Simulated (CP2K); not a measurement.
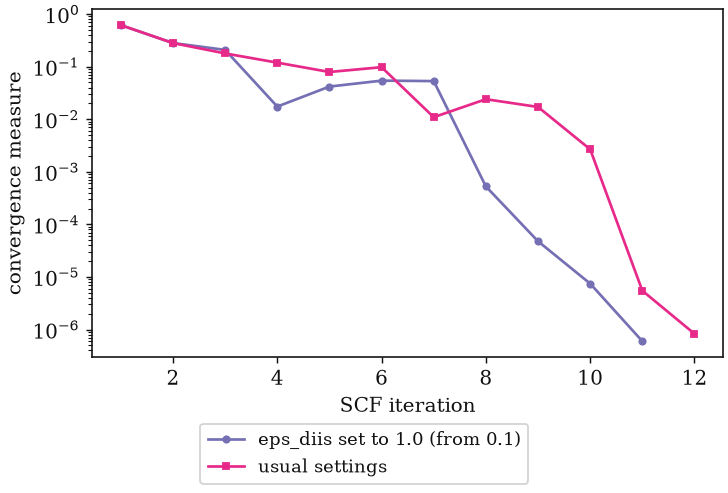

Two SCF runs that differ in one setting.
- system: (NaH)3 ring
- method: CP2K, RHF MNDOD

Q: Which runs converged, and in how many iterations?

A: “eps_diis set to 1.0 (from 0.1)” converged in 11 iterations. “usual settings” converged in 12 iterations. CP2K mixes the density linearly, with weight alpha, until the error falls below EPS_DIIS, and only then turns to DIIS. That happens at step 6 with the usual settings and at step 3 in the changed run. Both end at the same energy within 1 meV.

Time and hardware: of two timed runs behind this (inputs of 6 atoms), the shorter needed 0.97 s of wall time and the longer 1.1 s, on one thread of Intel Xeon Platinum 8488C (Sapphire Rapids). The hosts were shared with other jobs.
